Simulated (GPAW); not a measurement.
# Bands of SrBr₂ along high-symmetry lines

A single layer of SrBr₂ with a hexagonal cell, 3.6 Å from its lowest to its highest nuclei, with a = 4.389 Å in the plane. These bands were calculated in GPAW with the PBE functional (a plane-wave cutoff of 450 eV). Dots are the computed points. Zero is the top of the valence band.

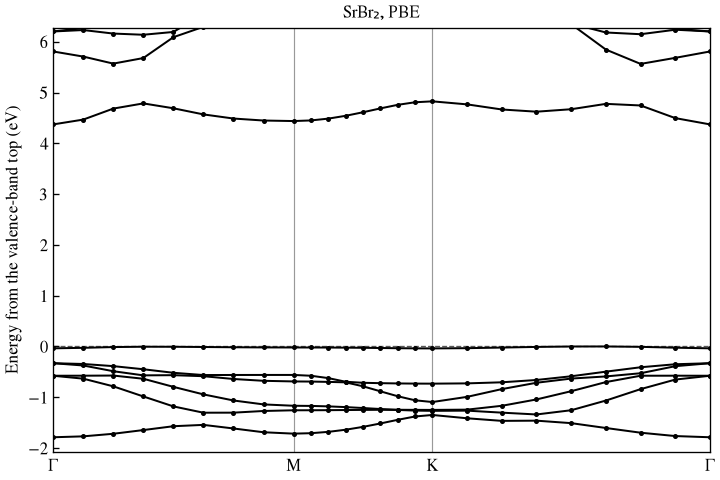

Along this path the valence-band top lies between Γ and K (about 37 % of the way from Γ) and the conduction-band bottom at Γ. That makes an indirect gap of 4.37 eV. Vertical transitions start at 4.41 eV, at Γ. Another maximum, between Γ and M (about 37 % of the way from Γ), lies only 5 meV lower. The uppermost valence band stands alone and spans 0.0 eV. A gap of 0.3 eV parts them from the next set. PBE as a rule gives too small a gap, so the measured one is probably larger. Spin–orbit coupling isn't included.

| point | highest filled (eV) | lowest empty (eV) | difference (eV) |
| --- | --- | --- | --- |
| Γ | −0.04 | 4.37 | 4.41 |
| M | −0.02 | 4.44 | 4.46 |
| K | −0.04 | 4.83 | 4.86 |

Wall times in the study that this comes from, which may hold more runs than are used here (GPAW, PBE, SrBr2, 3 atoms, cutoff 450 eV), all on 8 MPI ranks of Arm Neoverse V2, shared host:

| run | k-mesh | wall time |
| --- | --- | --- |
| SCF | 9×9×1 | 7.4 s |
| bands | – | 11 s |

Each time is that of one step. Some steps read the files of earlier runs, which need not all be listed here.
